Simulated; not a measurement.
Geometry relaxation, with input and output: BN2H6F3

System: BN2H6F3.
Method: RKS B3LYP/cc-pVDZ.

The input holds or restrains some coordinates. It belongs to a series of runs on one base structure; here: pulled along the bonds that form and break, towards end A. Figures and captions count atoms from 1; the log counts them from 0 in places.

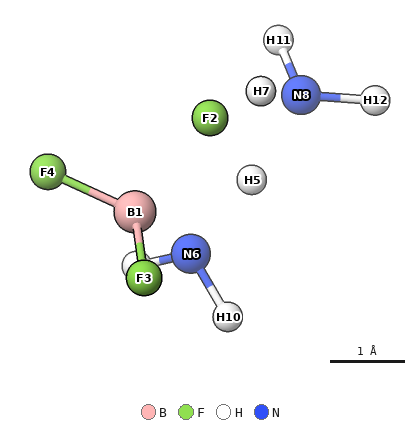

The starting structure (ball-and-stick view, seen at a tilt; atoms are numbered from 1 in the order of the input). Bond lengths as drawn: B–F 1.32 Å and H–N 1.01 Å.

**Key numbers**

- outcome: converged under the restraints of the input
- total energy: −11910.1510 eV
- mean-field energy: −11910.1510 eV
- largest force (length of the vector) at the end, held atoms and coordinates included: 1.322 eV/Å
- hardware: 2 threads of Arm Neoverse V2, 24 GiB of memory available, shared host
- wall time: 28 s (CPU time 55 s)
- peak memory: 0.26 GiB

**The input**
```yaml
crystal:
  periodic: [false, false, false]
  atoms:
    - { symbol: B, position_ang: [-0.3183, -1.5055, 0.1091] }
    - { symbol: F, position_ang: [0.8717, -0.8375, 1.087] }
    - { symbol: F, position_ang: [0.2459, -2.5123, -0.5313] }
    - { symbol: F, position_ang: [-1.3501, -1.732, 0.9013] }
    - { symbol: H, position_ang: [-0.0874, 0.9273, -0.393] }
    - { symbol: "N", position_ang: [-0.6572, -0.1282, -0.9987] }
    - { symbol: H, position_ang: [0.9284, 0.3675, 1.0044] }
    - { symbol: "N", position_ang: [0.6569, 1.5754, 0.5108] }
    - { symbol: H, position_ang: [-1.6581, -0.038, -1.097] }
    - { symbol: H, position_ang: [-0.2335, -0.3294, -1.8931] }
    - { symbol: H, position_ang: [0.1378, 2.155, 1.1489] }
    - { symbol: H, position_ang: [1.4638, 2.0576, 0.1516] }
basis:
  gaussian: { orbitals: cc-pVDZ }
hamiltonian:
  xc: b3lyp
relax:
  f_tol: 0.15
  max_steps: 25
  restrain:
    - { distance: [0, 5], at: 2.85, k: 30.0 }
    - { distance: [4, 7], at: 2.32, k: 30.0 }
    - { distance: [6, 1], at: 2.18, k: 30.0 }
    - { distance: [0, 1], at: 1.41, k: 30.0 }
    - { distance: [4, 5], at: 1.02, k: 30.0 }
    - { distance: [6, 7], at: 1.02, k: 30.0 }
```

Launched with:
```bash
dft run input.yaml --threads 2 --pin off --max-ram 3072MiB --backend cpu --events-out ev --progress --plain --runs-dir out
```

**What the program printed**
```
The last accepted step is kept in [file] (removed where the run ends without a failure and the disk answers)
Engine: dft, aarch64-unknown-linux-gnu
Functional definition: B3LYP
  parameter a0 = 0.2
  parameter ax = 0.72
  parameter ac = 0.81
  exchange = (1 - a0 - ax)*slater_x + ax*b88_x + a0*exact_x
  correlation = (1 - ac)*vwn_rpa_c + ac*lyp_c
1195 factors; integrals over basis functions are off by at most 3.5e-4 eV
mean field evaluation 1: about -11899.8041 eV, gradient 7.4e1 eV
mean field evaluation 2: about -11891.5474 eV, gradient 9.6e1 eV
mean field evaluation 4: about -11909.5442 eV, gradient 3.9e0 eV
mean field evaluation 8: about -11909.6212 eV, gradient 9.8e-2 eV
mean field evaluation 16: about -11909.6212 eV, gradient 4.1e-5 eV
mean field -11909.62124358 eV, -437.6705080703 hartree, gradient 4.1e-5 eV, S^2 0.000000; 0 other end points of the search recorded, 0 dependent functions left out
the calculation of the forces begins
reference -11909.62148993 eV, -437.6705171234 hartree; 26, 26 occupied and 88, 88 virtual orbitals, 1195 factors
relax step   1: F+E_penalty+E_count = -11909.62124358 eV  Δ(F+E_penalty+E_count) = +0.000e0 eV  max|allowed force component| = 3.548e0 eV/Å  E_restraint = 49.26615817 eV  max|allowed force component, restraints' pulls added| = 3.998e1 eV/Å  Δτ_max = 0.0000 Å  (27 SCF iters, accepted)
  distance B 0 - N 5 = 1.7997 Å
  distance H 4 - N 7 = 1.3382 Å
  distance H 6 - F 1 = 1.2092 Å
  distance B 0 - F 1 = 1.6789 Å
  distance H 4 - N 5 = 1.3437 Å
  distance H 6 - N 7 = 1.3328 Å
these checks for a lower state are left out or cut short: starts, cluster_reference, orbital_swaps, neighbouring_geometries, increment
1195 factors; integrals over basis functions are off by at most 3.1e-4 eV
mean field -11909.93605156 eV, -437.6820770504 hartree, gradient 9.8e-6 eV, S^2 0.000000; 0 other end points of the search recorded, 0 dependent functions left out
[... from here on the field's lines of each further geometry are left out, up to the last ...]
relax step   2: F+E_penalty+E_count = -11909.93605156 eV  Δ(F+E_penalty+E_count) = -3.148e-1 eV  max|allowed force component| = 3.393e0 eV/Å  E_restraint = 19.96711629 eV  max|allowed force component, restraints' pulls added| = 2.514e1 eV/Å  Δτ_max = 0.1948 Å  (34 SCF iters, accepted)
relax step   3: F+E_penalty+E_count = -11909.82928498 eV  Δ(F+E_penalty+E_count) = +1.068e-1 eV  max|allowed force component| = 4.077e0 eV/Å  E_restraint = 5.12049910 eV  max|allowed force component, restraints' pulls added| = 9.506e0 eV/Å  Δτ_max = 0.1948 Å  (34 SCF iters, accepted)
relax step   4: F+E_penalty+E_count = -11909.84089369 eV  Δ(F+E_penalty+E_count) = -1.161e-2 eV  max|allowed force component| = 1.167e0 eV/Å  E_restraint = 0.33265844 eV  max|allowed force component, restraints' pulls added| = 3.084e0 eV/Å  Δτ_max = 0.1966 Å  (33 SCF iters, accepted)
relax step   5: F+E_penalty+E_count = -11909.85373158 eV  Δ(F+E_penalty+E_count) = -1.284e-2 eV  max|allowed force component| = 1.684e0 eV/Å  E_restraint = 0.04619064 eV  max|allowed force component, restraints' pulls added| = 2.554e0 eV/Å  Δτ_max = 0.1927 Å  (34 SCF iters, accepted)
relax step   6: F+E_penalty+E_count = -11910.02402765 eV  Δ(F+E_penalty+E_count) = -1.703e-1 eV  max|allowed force component| = 1.357e0 eV/Å  E_restraint = 0.03101484 eV  max|allowed force component, restraints' pulls added| = 8.144e-1 eV/Å  Δτ_max = 0.1938 Å  (28 SCF iters, accepted)
relax step   7: F+E_penalty+E_count = -11910.13204718 eV  Δ(F+E_penalty+E_count) = -1.080e-1 eV  max|allowed force component| = 1.070e0 eV/Å  E_restraint = 0.02560347 eV  max|allowed force component, restraints' pulls added| = 1.484e-1 eV/Å  Δτ_max = 0.2000 Å  (27 SCF iters, accepted)
relax step   8: F+E_penalty+E_count = -11910.11819247 eV  Δ(F+E_penalty+E_count) = +1.385e-2 eV  max|allowed force component| = 1.107e0 eV/Å  E_restraint = 0.03185347 eV  max|allowed force component, restraints' pulls added| = 7.987e-1 eV/Å  Δτ_max = 0.1899 Å  (27 SCF iters, rejected (line search))
relax step   9: F+E_penalty+E_count = -11910.14212049 eV  Δ(F+E_penalty+E_count) = -1.007e-2 eV  max|allowed force component| = 1.068e0 eV/Å  E_restraint = 0.02627236 eV  max|allowed force component, restraints' pulls added| = 3.221e-1 eV/Å  Δτ_max = 0.0924 Å  (29 SCF iters, accepted)
the calculation of the forces begins
reference -11910.15102125 eV, -437.6899770405 hartree; 26, 26 occupied and 88, 88 virtual orbitals, 1195 factors
relax step  10: F+E_penalty+E_count = -11910.15076579 eV  Δ(F+E_penalty+E_count) = -8.645e-3 eV  max|allowed force component| = 9.475e-1 eV/Å  E_restraint = 0.02889553 eV  max|allowed force component, restraints' pulls added| = 3.787e-2 eV/Å  Δτ_max = 0.0609 Å  (29 SCF iters, accepted)
  distance B 0 - N 5 = 2.8490 Å
  distance H 4 - N 7 = 2.3246 Å
  distance H 6 - F 1 = 2.1818 Å
  distance B 0 - F 1 = 1.3664 Å
  distance H 4 - N 5 = 1.0219 Å
  distance H 6 - N 7 = 1.0205 Å
1195 factors; integrals over basis functions are off by at most 3.2e-4 eV
mean field evaluation 96: about -11910.1508 eV, gradient 2.9e-3 eV
```

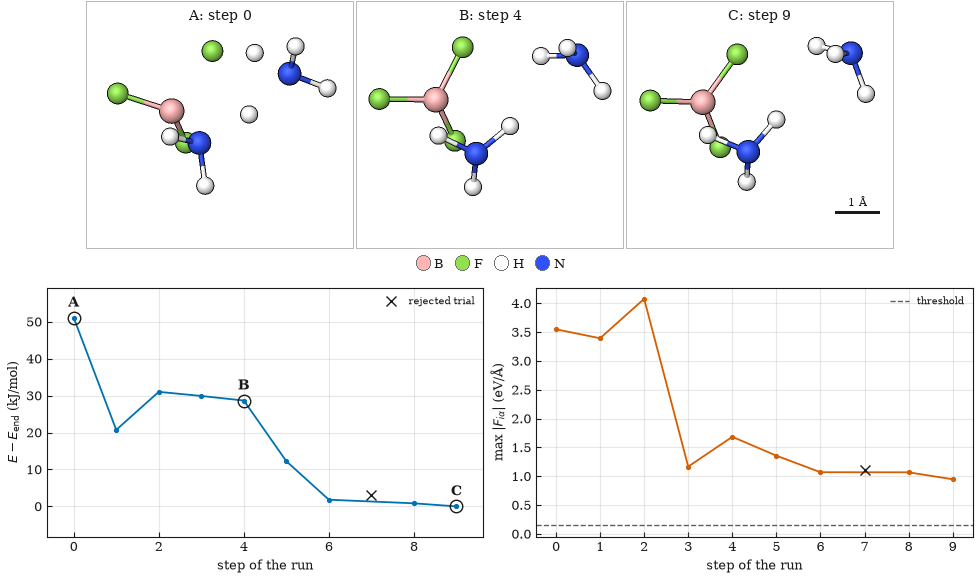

Frames of the restrained relaxation (ball-and-stick view, seen at a tilt) above the curves, on which the letters mark them (the first geometry is step 0 here and step 1 in the log).

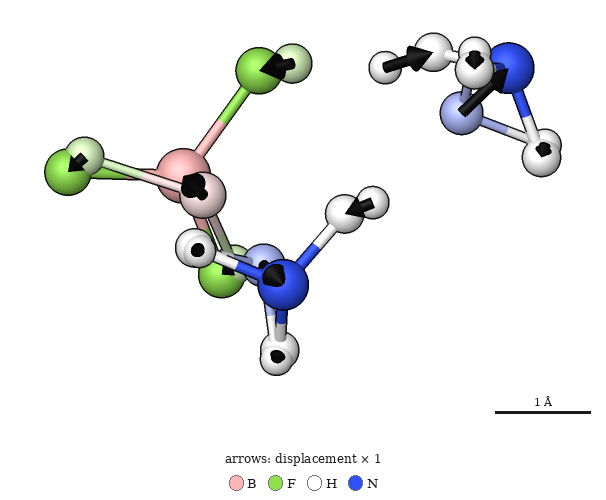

Start (faint) and end (solid) with the displacements as black arrows, at true length (ball-and-stick view, seen at a tilt). The two geometries are laid on each other by the best rigid fit. The energy falls by 51.1 kJ/mol in 9 geometry steps. The largest force component goes from 3.5 to 0.95 eV/Å. The line search rejected the trial step at point 7 (counted from 0) and went back. The largest move after the best rigid fit is that of N8, 0.69 Å. By element the largest moves are N 0.69 Å, H 0.59 Å, B 0.48 Å, F 0.41 Å. Among the contacts that change: H5–N6 1.344 → 1.022 Å, B1–F2 1.679 → 1.366 Å, H7–N8 1.333 → 1.020 Å, N6–H10 1.010 → 1.019 Å. New bonds form: H5–N6 (1.34 → 1.02 Å), H7–N8 (1.33 → 1.02 Å). Among the angles that change: H11–N8–H12 111.3° → 106.6°. (Atoms are counted from 1 in the order of the input.)

```
mean field -11910.15076579 eV, -437.6899676527 hartree, gradient 7.0e-6 eV, S^2 0.000000; 1 other end points of the search recorded, 0 dependent functions left out
the calculation of the forces begins
reference -11910.15102125 eV, -437.6899770405 hartree; 26, 26 occupied and 88, 88 virtual orbitals, 1195 factors
Total energy: -11910.15102125 eV, -437.6899770405 hartree
Atom 0 at    -0.208375    -1.892647     0.374140 Å, force     0.918206     0.645212     0.607158 eV/Å
Atom 1 at     0.782274    -1.236816     1.049182 Å, force    -0.947472    -0.670961    -0.632574 eV/Å
Atom 2 at     0.109730    -2.655607    -0.658910 Å, force    -0.005424     0.007223     0.016351 eV/Å
Atom 3 at    -1.444667    -1.859075     0.844260 Å, force     0.017928    -0.010182    -0.012989 eV/Å
Atom 4 at    -0.170399     0.682954    -0.582382 Å, force    -0.048896    -0.061991    -0.066136 eV/Å
Atom 5 at    -0.735789     0.313716    -1.349424 Å, force    -0.011292    -0.016010     0.012156 eV/Å
Atom 6 at     1.099956     0.920814     1.111133 Å, force     0.007947     0.038918     0.002237 eV/Å
Atom 7 at     1.030944     1.929046     0.969387 Å, force     0.081237     0.086056     0.087182 eV/Å
Atom 8 at    -1.602953    -0.066705    -0.973334 Å, force    -0.003423    -0.006714    -0.002788 eV/Å
Atom 9 at    -0.226529    -0.432022    -1.820567 Å, force    -0.000646    -0.012429    -0.006659 eV/Å
Atom 10 at     0.041436     2.174189     1.025900 Å, force    -0.004895    -0.000242    -0.003351 eV/Å
Atom 11 at     1.324273     2.122051     0.010614 Å, force    -0.003270     0.001119    -0.000586 eV/Å
Dipole moment:    -0.137611    -0.250591    -0.085593 e Å
```

**Trajectory as extended XYZ (Å, eV, eV/Å), 9 of the 10 frames kept, from step=1 to step=10**
```
12
Properties=species:S:1:pos:R:3:forces:R:3 step=1 energy=-11909.62124
B    -0.3183   -1.5055    0.1091    0.9136   3.5484  -0.8545
F     0.8717   -0.8375    1.0870   -0.9383  -1.1364  -0.7500
F     0.2459   -2.5123   -0.5313    0.5848  -0.8461  -0.5955
F    -1.3501   -1.7320    0.9013   -0.9925  -0.1281   0.6967
H    -0.0874    0.9273   -0.3930    0.2919  -0.0296   0.3694
N    -0.6572   -0.1282   -0.9987    1.1743  -1.4375   2.6341
H     0.9284    0.3675    1.0044   -0.5390   2.4461  -0.9487
N     0.6569    1.5754    0.5108   -0.2909  -3.2025  -0.0585
H    -1.6581   -0.0380   -1.0970   -0.5144  -0.0075  -0.2324
H    -0.2335   -0.3294   -1.8931    0.0309  -0.1145  -0.5516
H     0.1378    2.1550    1.1489   -0.1848   0.4804   0.3980
H     1.4638    2.0576    0.1516    0.4644   0.4274  -0.1070
12
Properties=species:S:1:pos:R:3:forces:R:3 step=2 energy=-11909.93605
B    -0.2514   -1.6129    0.2395    2.3489   2.7811   0.9861
F     0.8543   -0.9998    1.0927   -1.8230  -1.1916  -1.3542
F     0.2537   -2.5519   -0.5372   -0.0641  -0.6529  -0.7869
F    -1.3720   -1.7553    0.9238   -0.8527  -0.1443   0.1166
H    -0.1960    0.8413   -0.5299   -0.5218  -0.7410  -0.8190
N    -0.6808    0.0138   -1.0928    1.2240  -1.1869   2.7018
H     0.9328    0.5478    0.9881   -0.1616   3.2861  -0.6048
N     0.7505    1.6053    0.6302   -0.3731  -3.3932  -0.0243
H    -1.6841   -0.0298   -1.1173   -0.5523   0.2691  -0.2810
H    -0.2358   -0.3252   -1.9271    0.1164   0.1571  -0.6591
H     0.1403    2.1825    1.1719   -0.0722   0.4323   0.6652
H     1.4885    2.0840    0.1580    0.7314   0.3843   0.0597
12
Properties=species:S:1:pos:R:3:forces:R:3 step=3 energy=-11909.82928
B    -0.1788   -1.7310    0.3764    0.9468   1.0172   0.3426
F     0.8330   -1.1591    1.0993   -0.5682  -0.1183  -0.1182
F     0.2487   -2.5656   -0.5580   -0.4319  -0.4765  -0.5045
F    -1.3898   -1.7573    0.9224   -0.1889  -0.2075  -0.1630
H    -0.2950    0.7898   -0.6635    1.8577   3.1522   2.0766
N    -0.7139    0.1190   -1.1817   -1.2783  -4.0771  -1.2462
H     0.9538    0.7280    0.9905    0.5846  -2.5928   1.0103
N     0.8330    1.6417    0.7364   -0.6767   2.2403  -1.0882
H    -1.6978   -0.0266   -1.1235   -0.6452   0.1278  -0.1520
H    -0.2340   -0.3243   -1.9410    0.1107   0.1158  -0.4390
H     0.1378    2.1923    1.1847   -0.2691   0.4393   0.4564
H     1.5028    2.0930    0.1581    0.5585   0.3794  -0.1747
12
Properties=species:S:1:pos:R:3:forces:R:3 step=4 energy=-11909.84089
B    -0.1430   -1.8762    0.4751    0.1457   0.7194  -0.6200
F     0.8601   -1.3107    1.1665   -0.3847  -0.1245   0.1355
F     0.2176   -2.6017   -0.5870   -0.4787  -0.1397   0.3852
F    -1.4015   -1.7773    0.9136    0.5620  -0.3856  -0.1131
H    -0.3433    0.8439   -0.7476    0.7132   1.0286   0.7804
N    -0.7790    0.1588   -1.3046   -0.3199  -1.1407  -0.2919
H     1.0100    0.7930    1.0485    0.0683  -1.0938   0.1943
N     0.9352    1.7568    0.8587    0.0562   1.1674  -0.0103
H    -1.7474   -0.0518   -1.1642   -0.2705  -0.0632  -0.1009
H    -0.2533   -0.3465   -1.9931   -0.0051  -0.0343  -0.2087
H     0.1244    2.2552    1.1928    0.0928   0.0160  -0.1685
H     1.5200    2.1564    0.1412   -0.1792   0.0503   0.0181
12
Properties=species:S:1:pos:R:3:forces:R:3 step=5 energy=-11909.85373
B    -0.1586   -1.8189    0.3996    0.6217  -1.6837   1.0329
F     0.9283   -1.3644    1.0820   -0.9132   0.3973  -0.7302
F     0.0965   -2.7468   -0.5493   -0.4303   1.0297   0.1075
F    -1.3525   -1.8227    1.0238    0.5543   0.5280  -0.7505
H    -0.2875    0.8266   -0.6746    0.0174  -0.1698  -0.0889
N    -0.7642    0.2867   -1.3960   -0.1417  -0.0582   0.2705
H     0.8827    0.8039    1.0001    0.0626   0.2168  -0.0363
N     0.9837    1.8177    0.9685    0.2253   0.1454   0.2014
H    -1.6788   -0.0737   -1.1378    0.2134  -0.0440  -0.0376
H    -0.1900   -0.3278   -1.9597   -0.0164  -0.0812   0.0979
H     0.0924    2.2907    1.1343    0.2292  -0.1505  -0.3085
H     1.4480    2.1286    0.1091   -0.4223  -0.1299   0.2418
12
Properties=species:S:1:pos:R:3:forces:R:3 step=7 energy=-11910.13205
B    -0.1890   -1.8822    0.3977    0.9645   0.6249   0.5464
F     0.8545   -1.2739    1.0436   -1.0698  -0.6366  -0.6704
F     0.0594   -2.6672   -0.6382    0.0189   0.0144   0.0441
F    -1.4076   -1.7865    0.9046    0.0350  -0.0125   0.0019
H    -0.1838    0.6455   -0.5639   -0.1222  -0.1310  -0.1678
N    -0.7310    0.3003   -1.3565    0.0030   0.1632   0.0059
H     1.0720    0.8984    1.1049    0.0069   0.1286  -0.0400
N     1.0125    1.9107    0.9793    0.1078   0.0704   0.1318
H    -1.6290   -0.0729   -1.0583    0.0770  -0.0476   0.0632
H    -0.2183   -0.3893   -1.8991    0.0176  -0.0703   0.0871
H     0.0293    2.1798    1.0516    0.0717  -0.0392  -0.0809
H     1.3308    2.1374    0.0344   -0.1104  -0.0643   0.0788
12
Properties=species:S:1:pos:R:3:forces:R:3 step=8 energy=-11910.11819 accepted=F
B    -0.2124   -1.8861    0.3649    1.1075   0.7739   0.8039
F     0.8026   -1.2276    1.0051   -0.9817  -0.7063  -0.6503
F     0.0687   -2.6847   -0.6456    0.0626  -0.0864  -0.1874
F    -1.4302   -1.8310    0.8702   -0.1827   0.0214   0.0343
H    -0.1777    0.8037   -0.6687   -0.4108  -0.6269  -0.4160
N    -0.7396    0.2962   -1.3790    0.2085  -0.0252   0.1926
H     1.1258    0.9236    1.1554   -0.0081  -0.0486  -0.0570
N     1.0216    1.9216    0.9821    0.1787   0.1398   0.2097
H    -1.5876   -0.0964   -0.9628    0.1765   0.1804   0.0165
H    -0.2055   -0.4701   -1.8025   -0.0466   0.3128   0.1622
H     0.0321    2.1439    1.0593   -0.1420   0.0416  -0.0075
H     1.3021    2.1069    0.0216    0.0382   0.0235  -0.1009
12
Properties=species:S:1:pos:R:3:forces:R:3 step=9 energy=-11910.14212
B    -0.2030   -1.8872    0.3734    1.0681   0.7413   0.7505
F     0.8229   -1.2487    1.0172   -1.0073  -0.6795  -0.6686
F     0.0621   -2.6752   -0.6498    0.0749  -0.0899  -0.1548
F    -1.4198   -1.8156    0.8789   -0.1565   0.0130   0.0493
H    -0.1719    0.7082   -0.6004   -0.1993  -0.2372  -0.2325
N    -0.7300    0.3072   -1.3649    0.1219  -0.1224   0.0294
H     1.0869    0.9142    1.1143    0.0293  -0.0272  -0.0039
N     1.0194    1.9225    0.9835    0.0758   0.1332   0.1036
H    -1.6015   -0.0774   -0.9988    0.0787   0.0684   0.0325
H    -0.2128   -0.4460   -1.8264   -0.0562   0.1848   0.1172
H     0.0308    2.1676    1.0434   -0.0309   0.0191  -0.0074
H     1.3168    2.1305    0.0297    0.0015  -0.0036  -0.0152
12
Properties=species:S:1:pos:R:3:forces:R:3 step=10 energy=-11910.15077
B    -0.2084   -1.8926    0.3741    0.9182   0.6452   0.6072
F     0.7823   -1.2368    1.0492   -0.9475  -0.6710  -0.6326
F     0.1097   -2.6556   -0.6589   -0.0054   0.0072   0.0164
F    -1.4447   -1.8591    0.8443    0.0179  -0.0102  -0.0130
H    -0.1704    0.6830   -0.5824   -0.0489  -0.0620  -0.0661
N    -0.7358    0.3137   -1.3494   -0.0113  -0.0160   0.0122
H     1.1000    0.9208    1.1111    0.0079   0.0389   0.0022
N     1.0309    1.9290    0.9694    0.0812   0.0861   0.0872
H    -1.6030   -0.0667   -0.9733   -0.0034  -0.0067  -0.0028
H    -0.2265   -0.4320   -1.8206   -0.0006  -0.0124  -0.0067
H     0.0414    2.1742    1.0259   -0.0049  -0.0002  -0.0034
H     1.3243    2.1221    0.0106   -0.0033   0.0011  -0.0006
```
